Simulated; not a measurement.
System: (NaCl)1(CaS)3 [001] superlattice, started as rocksalt type, space group P4/mmm.

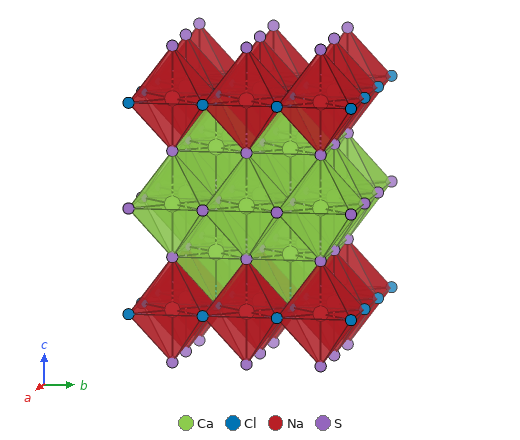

The structure (calcium green, chlorine blue, sodium red, sulfur purple). 2×2×1 cells are drawn. Some periodic images of atoms are drawn too.

It takes space group P4/mmm (No. 123, tetragonal). The conventional cell has a = 3.919 Å, b = 3.919 Å, c = 11.113 Å, α = 90.00°, β = 90.00°, γ = 90.00°. Nearest to Ca lie 5 S at 2.76 to 2.77 Å and 1 Cl at 2.80 Å. Ca has 6 S at 2.77 to 2.79 Å nearest. Cl has 4 Na at 2.77 Å and 2 Ca at 2.80 Å nearest. Na has 2 S at 2.76 Å and 4 Cl at 2.77 Å nearest. S has 1 Na at 2.76 Å and 5 Ca at 2.77 to 2.79 Å nearest. S has 6 Ca at 2.76 to 2.77 Å nearest. Farther neighbours and most contacts between anions are not listed.

```
Ca Cl Na S
1.0
     2.77142    2.77142    0.00000
    -2.77142    2.77142    0.00000
     0.00000    0.00000   11.11263
Ca Cl Na S
3 1 1 3
Direct
  0.50000 0.50000 0.25159
  0.00000 0.00000 0.50000
  0.50000 0.50000 0.74841
  0.50000 0.50000 0.00000
  0.00000 0.00000 0.00000
  0.00000 0.00000 0.24879
  0.50000 0.50000 0.50000
  0.00000 0.00000 0.75121
```

Computed with an electronic-structure code: DFT LDA, scalar-relativistic, plane waves, PAW. Run with cutoff 420 eV, 8×8×2 k-mesh, fixed occupations. With the field response the log warns that the k mesh is coarse for the force constants too, so the frequencies may not be converged. The starting cell was built on a prototype and not taken from a measurement, so the phase need not exist.

Q: What does the calculation give for the Born charge (rows field, columns displacement)?

Neutrality makes the Born charges add up to zero. Symmetry leaves 6 kinds of site among the 8 atoms, and equivalent atoms share their principal values. Mean Born charge (rows field, columns displacement): Ca1 2.34, Ca2 2.18, Cl4 -1.38, Na5 1.15, S6 -2.23, S7 -2.17 e.

Born charge (rows field, columns displacement) (e), principal values of the symmetric part by kind of site:

```csv
atom,atoms with these values,low,middle,high,mean
Ca1,2,2.17,2.43,2.43,2.34
Ca2,1,1.85,2.34,2.34,2.18
Cl4,1,-2.04,-1.05,-1.05,-1.38
Na5,1,1.03,1.03,1.37,1.15
S6,2,-2.44,-2.44,-1.81,-2.23
S7,1,-2.31,-2.31,-1.90,-2.17
```

In full for Ca2:

```
2.34 0.00 0.00
0.00 2.34 0.00
0.00 0.00 1.85
```

Measured cost: 4.6 min on 8 threads of Arm Neoverse V2, shared host (DFPT phonons and Raman tensors, LDA, NaCa3S3Cl, 8 atoms, k-mesh 8×8×2, cutoff 420 eV).

[Logs are printed without paths, hosts, clocks, repeated set-up lines and the standing remarks that a program may print on its own settings, such as how far it seeks lower states.]

[Hosts, paths, dates, database ids (printed as entryN), source tags and the programs' standing remarks are cut or masked in the printed files.]
